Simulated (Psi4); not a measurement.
**C$_{4}$H$_{6}$F$_{8}$O$_{3}$Ru: single-point calculation (part 1 of 2)**

The run: single-point calculation of C$_{4}$H$_{6}$F$_{8}$O$_{3}$Ru. Method and program: LRC-wPBEh/def2-SVP, RKS, core potentials def2, ddCOSMO solvent chloroform (Psi4 1.11).

The geometry comes from this level: GFN2-xTB.

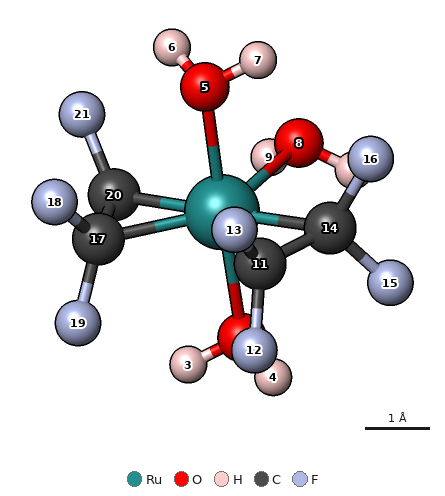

Figure 1. The input geometry (ball-and-stick view, seen at a tilt; atoms are numbered from 1 in the order of the input). Sticks mark near contacts.

The input (input.dat)
```
memory 3.3 GB

molecule {
  Ru    -0.01496663     0.15183949    -0.06090587
  O      0.37584763    -3.68836745    -1.88696712
  H     -0.98836456    -4.80443970    -1.38828730
  H      1.93691259    -4.50695901    -1.38949672
  O     -0.40128334     3.97734437     1.59479657
  H     -1.98128336     4.79158956     1.16448703
  H      0.97267983     5.09630790     1.14250952
  O     -0.16529434     2.01497717    -4.19504082
  H     -1.55350605     1.20783735    -5.05433708
  H      1.36685780     1.49611507    -5.03194383
  C      2.87487815    -0.63502357     2.25289369
  F      3.37287767    -3.13926973     2.57686834
  F      3.05825717     0.57045163     4.47666670
  C      3.72262818     0.54176558    -0.04040234
  F      5.15800746    -0.87885493    -1.66732426
  F      4.76184527     2.90464133     0.10831910
  C     -2.72717715    -1.18650234     2.21390864
  F     -3.17175412    -0.04225428     4.43361874
  F     -2.73377230    -3.73997587     2.53461406
  C     -3.75707789    -0.19284655    -0.09172731
  F     -5.23754603     1.92315538     0.04350150
  F     -4.86876598    -1.86151251    -1.73577014
  units au
  symmetry c1
}

set globals {
  basis         def2-SVP
  scf_type      df
  ddx           true
  ddx_model     cosmo
  ddx_solvent   chloroform
  ddx_radii_set uff
}

E, wfn = energy('lrc-wpbeh', return_wfn=True)
print_variables()
```

Run on 1 thread of Intel Xeon (Sapphire Rapids), 64 GiB of memory available, shared host.

Launch command:
```bash
psi4 -n 1 input.dat output.dat
```

Log
```
Psi4 1.11 release

  PCM or DDX continuum solvation does not make use of molecular symmetry: further calculations in C1 point group.

   => Loading Basis Set <=

    Name: DEF2-SVP
    Role: ORBITAL
    Keyword: BASIS

    !!!  WARNING: ECP capability is in beta. Please check occupations closely.  !!!

         ---------------------------------------------------------
                                   SCF
                              RKS Reference
                        1 Threads,   3147 MiB Core
         ---------------------------------------------------------

  ==> Geometry <==

    Molecular point group: c1
    Full point group: C1

    Geometry (in Bohr), charge = 0, multiplicity = 1:

       Center              X                  Y                   Z               Mass
    ------------   -----------------  -----------------  -----------------  -----------------
         RU          -0.023333034184     0.272771347773    -0.532972363506   101.904344100000
         O            0.367481225816    -3.567435592227    -2.359033613506    15.994914619570
         H           -0.996730964184    -4.683507842227    -1.860353793506     1.007825032230
         H            1.928546185816    -4.386027152227    -1.861563213506     1.007825032230
         O           -0.409649744184     4.098276227773     1.122730076494    15.994914619570
         H           -1.989649764184     4.912521417773     0.692420536494     1.007825032230
         H            0.964313425816     5.217239757773     0.670443026494     1.007825032230
         O           -0.173660744184     2.135909027773    -4.667107313506    15.994914619570
         H           -1.561872454184     1.328769207773    -5.526403573506     1.007825032230
         H            1.358491395816     1.617046927773    -5.504010323506     1.007825032230
         C            2.866511745816    -0.514091712227     1.780827196494    12.000000000000
         F            3.364511265816    -3.018337872227     2.104801846494    18.998403162730
         F            3.049890765816     0.691383487773     4.004600206494    18.998403162730
         C            3.714261775816     0.662697437773    -0.512468833506    12.000000000000
         F            5.149641055816    -0.757923072227    -2.139390753506    18.998403162730
         F            4.753478865816     3.025573187773    -0.363747393506    18.998403162730
         C           -2.735543554184    -1.065570482227     1.741842146494    12.000000000000
         F           -3.180120524184     0.078677577773     3.961552246494    18.998403162730
         F           -2.742138704184    -3.619044012227     2.062547566494    18.998403162730
         C           -3.765444294184    -0.071914692227    -0.563793803506    12.000000000000
         F           -5.245912434184     2.044087237773    -0.428564993506    18.998403162730
         F           -4.877132384184    -1.740580652227    -2.207836633506    18.998403162730

  Running in c1 symmetry.

  Rotational constants: A =      0.02008  B =      0.01328  C =      0.01239 [cm^-1]
  Rotational constants: A =    601.84510  B =    398.21342  C =    371.54806 [MHz]
  Nuclear repulsion = 1669.213452365590683

  Charge       = 0
  Multiplicity = 1
  Electrons    = 142
  Nalpha       = 71
  Nbeta        = 71

  ==> Algorithm <==

  SCF Algorithm Type is DF.
  DIIS enabled.
  MOM disabled.
  Fractional occupation disabled.
  Guess Type is SAD.
  Energy threshold   = 1.00e-06
  Density threshold  = 1.00e-06
  Integral threshold = 1.00e-12

  ==> Primary Basis <==

  Basis Set: DEF2-SVP
    Blend: DEF2-SVP
    Number of shells: 119
    Number of basis functions: 271
    Number of Cartesian functions: 291
    Spherical Harmonics?: true
    Max angular momentum: 3

  Core potential: DEF2-SVP
    Number of shells: 4
    Number of ECP primitives: 14
    Number of ECP core electrons: 28
    Max angular momentum: 3

  ==> DFT Potential <==

   => LibXC <=

    Version 7.1.2

   => Composite Functional: LRC-WPBEH <=

    LRC-wPBEh Hyb-GGA Exchange-Correlation Functional

    Deriv               =              1
    GGA                 =           TRUE
    Meta                =          FALSE

    Exchange Hybrid     =           TRUE
    MP2 Hybrid          =          FALSE

   => Exchange Functionals <=

    0.8000   HJS screened exchange PBE version [omega = 0.2000]

   => Exact (HF) Exchange <=

    0.8000            HF,LR [omega = 0.2000]
    0.2000               HF

   => Correlation Functionals <=

    1.0000   Perdew, Burke & Ernzerhof

   => LibXC Density Thresholds  <==

    XC_HYB_GGA_XC_LRC_WPBEH:  1.00E-15

   => Molecular Quadrature <=

    Radial Scheme          =       TREUTLER
    Pruning Scheme         =           NONE
    Nuclear Scheme         =       TREUTLER

    Blocking Scheme        =         OCTREE
    BS radius alpha        =              1
    Pruning alpha          =              1
    Radial Points          =             75
    Spherical Points       =            302
    Total Points           =         460122
    Total Blocks           =           3397
    Max Points             =            256
    Max Functions          =            235
    Weights Tolerance      =       1.00E-15

   => Loading Basis Set <=

    Name: (DEF2-SVP AUX)
    Role: JKFIT
    Keyword: DF_BASIS_SCF

  +----------------------------------------------------------------+
  |                                                                |
  |                        888      888 Y8b    d8Y                 |
  |                        888      888  Y8b  d8Y                  |
  |                        888      888   Y8888Y                   |
  |                    .d88888  .d88888    Y88Y                    |
  |                   d88  888 d88  888    d88b                    |
  |                   888  888 888  888   d8888b                   |
  |                   Y88b 888 Y88b 888  d8Y  Y8b                  |
  |                     Y88888   Y88888 d8Y    Y8b                 |
  |                                                                |
  |                              |
  |                         Version: 0.7.0                         |
  |                                                                |
  +----------------------------------------------------------------+
    enable_fmm              = True
    eta                     = 0.1
    fmm_local_lmax          = 6
    fmm_multipole_lmax      = 9
    incore                  = False
    jacobi_n_diis           = 20
    lmax                    = 9
    logfile                 =
    maxiter                 = 100
    n_lebedev               = 302
    n_proc                  = 1
    shift                   = -1.0
    solvent_kappa           = 0.0
    solvent_epsilon         = 4.7113
    solvent_epsilon_optical = 2.085
    tol                     = 1e-08

    DDX numerical integration setup:

    dft_block_scheme     = ATOMIC
    dft_nuclear_scheme   = BECKE
    dft_pruning_scheme   = ROBUST
    dft_radial_points    = 35
    dft_radial_scheme    = BECKE
    dft_spherical_points = 110

    Cavity sphere setup (in Angstrom):

    Charge       X            Y            Z          Radius
    ------   ----------   ----------   ----------   ----------
     16.00    -0.012347     0.144344    -0.282037     1.629650
      8.00     0.194463    -1.887806    -1.248347     1.925000
      1.00    -0.527447    -2.478406    -0.984457     1.587300
      1.00     1.020543    -2.320986    -0.985097     1.587300
      8.00    -0.216777     2.168714     0.594123     1.925000
      1.00    -1.052877     2.599594     0.366413     1.587300
      1.00     0.510293     2.760844     0.354783     1.587300
      8.00    -0.091897     1.130274    -2.469727     1.925000
      1.00    -0.826507     0.703154    -2.924447     1.587300
      1.00     0.718883     0.855704    -2.912597     1.587300
      6.00     1.516893    -0.272046     0.942373     2.118050
      9.00     1.780423    -1.597236     1.113813     1.850200
      9.00     1.613933     0.365864     2.119143     1.850200
      6.00     1.965503     0.350684    -0.271187     2.118050
      9.00     2.725073    -0.401076    -1.132117     1.850200
      9.00     2.515433     1.601064    -0.192487     1.850200
      6.00    -1.447587    -0.563876     0.921743     2.118050
      9.00    -1.682847     0.041634     2.096363     1.850200
      9.00    -1.451077    -1.915116     1.091453     1.850200
      6.00    -1.992587    -0.038056    -0.298347     2.118050
      9.00    -2.776017     1.081684    -0.226787     1.850200
      9.00    -2.580867    -0.921076    -1.168337     1.850200

    Cavity sphere setup (in Bohr):

    Charge       X            Y            Z          Radius
    ------   ----------   ----------   ----------   ----------
     16.00    -0.023333     0.272771    -0.532972     3.079592
      8.00     0.367481    -3.567436    -2.359034     3.637723
      1.00    -0.996731    -4.683508    -1.860354     2.999562
      1.00     1.928546    -4.386027    -1.861563     2.999562
      8.00    -0.409650     4.098276     1.122730     3.637723
      1.00    -1.989650     4.912521     0.692421     2.999562
      1.00     0.964313     5.217240     0.670443     2.999562
      8.00    -0.173661     2.135909    -4.667107     3.637723
      1.00    -1.561872     1.328769    -5.526404     2.999562
      1.00     1.358491     1.617047    -5.504010     2.999562
      6.00     2.866512    -0.514092     1.780827     4.002534
      9.00     3.364511    -3.018338     2.104802     3.496371
      9.00     3.049891     0.691383     4.004600     3.496371
      6.00     3.714262     0.662697    -0.512469     4.002534
      9.00     5.149641    -0.757923    -2.139391     3.496371
      9.00     4.753479     3.025573    -0.363747     3.496371
      6.00    -2.735544    -1.065570     1.741842     4.002534
      9.00    -3.180121     0.078678     3.961552     3.496371
      9.00    -2.742139    -3.619044     2.062548     3.496371
      6.00    -3.765444    -0.071915    -0.563794     4.002534
      9.00    -5.245912     2.044087    -0.428565     3.496371
      9.00    -4.877132    -1.740581    -2.207837     3.496371

  ==> Integral Setup <==

  DFHelper Memory: AOs need 2.137 GiB; user supplied 2.137 GiB.
  SCF_SUBTYPE=INCORE selected. In-core MEM_DF algorithm will be used.
  Using in-core AOs.

  ==> MemDFJK: Density-Fitted J/K Matrices <==

    J tasked:                   Yes
    K tasked:                   Yes
    wK tasked:                  Yes
    Omega:                2.000E-01
    Memory [MiB]:              2188
    Algorithm:                 Core
    Schwarz Cutoff:           1E-12
    Mask sparsity (%):      15.3511
    Fitting Condition:        1E-10

   => Auxiliary Basis Set <=

  Basis Set: (DEF2-SVP AUX)
    Blend: DEF2-UNIVERSAL-JKFIT
    Number of shells: 460
    Number of basis functions: 1510
    Number of Cartesian functions: 1883
    Spherical Harmonics?: true
    Max angular momentum: 6

  Cached 8.4% of DFT collocation blocks in 0.158 [GiB].

  Minimum eigenvalue in the overlap matrix is 6.2285780884E-04.
  Reciprocal condition number of the overlap matrix is 1.0433419942E-04.
    Using symmetric orthogonalization.

  ==> Pre-Iterations <==
```

The Psi4 run behind this (22 atoms in its input) took 3.6 min of wall time on one thread of Intel Xeon Platinum 8488C (Sapphire Rapids). The machine was shared with other jobs.
